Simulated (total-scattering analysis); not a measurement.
# Liquid CaSiO₃: partial g(r) and coordination numbers

70 atoms of liquid CaSiO₃ at 2200 K were simulated by ab initio molecular dynamics, DFT, PBE, Gaussian and plane waves, DZVP-MOLOPT-SR basis, GTH potentials, 400 Ry, CSVR thermostat, no spin, fixed volume, run in CP2K. The density is 2.55 g/cm³. All curves are averages over 0.7 ps. That is long enough for bond lengths and angles, too short for slow changes of the network. It starts from the last frame of a classical run.

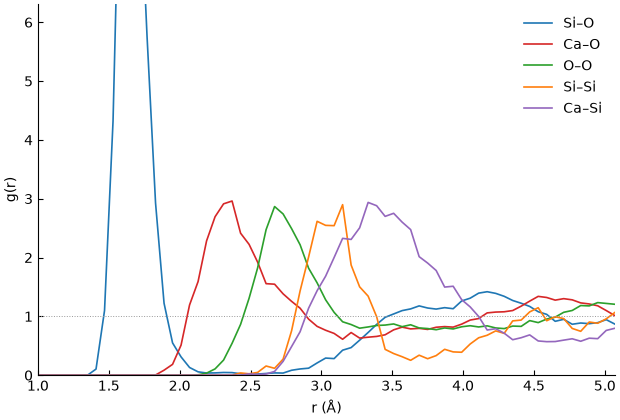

The first peak of Si–O runs out of the frame, up to g = 12. The Si–O curve has its first peak at 1.64 Å and its first minimum at 2.48 Å. Counting up to there gives 4.01 O atoms around each Si. The count from the other side follows from the composition: 4.01 × 0.200/0.600 = 1.34 Si around each O. Between this shell and the next g(r) falls nearly to zero, so the count doesn't depend on the exact end. Ca–Ca is left out. O–O, Si–Si and Ca–Si pairs mostly aren't bonded: their first peaks are distances between second neighbours. Where g is still large at the end of a shell, the count depends much on where that end is set.

| pair a–b | first peak (Å) | end of the first shell (Å) | g there | b around a | a around b |
| --- | --- | --- | --- | --- | --- |
| Si–O | 1.64 | 2.48 | 0.02 | 4.01 | 1.34 |
| Ca–O | 2.35 | 3.28 | 0.66 | 6.30 | 2.10 |
| O–O | 2.69 | 3.84 | 0.79 | 8.68 | 8.68 |
| Si–Si | 3.13 | 3.70 | 0.29 | 2.05 | 2.05 |
| Ca–Si | 3.35 | 4.64 | 0.58 | 6.26 | 6.26 |

Cost of the run (CP2K, dynamics, PBE, CaSiO3, 70 atoms, basis DZVP): 2.3 h of wall time on 4 MPI ranks of Arm Neoverse V1, shared host.
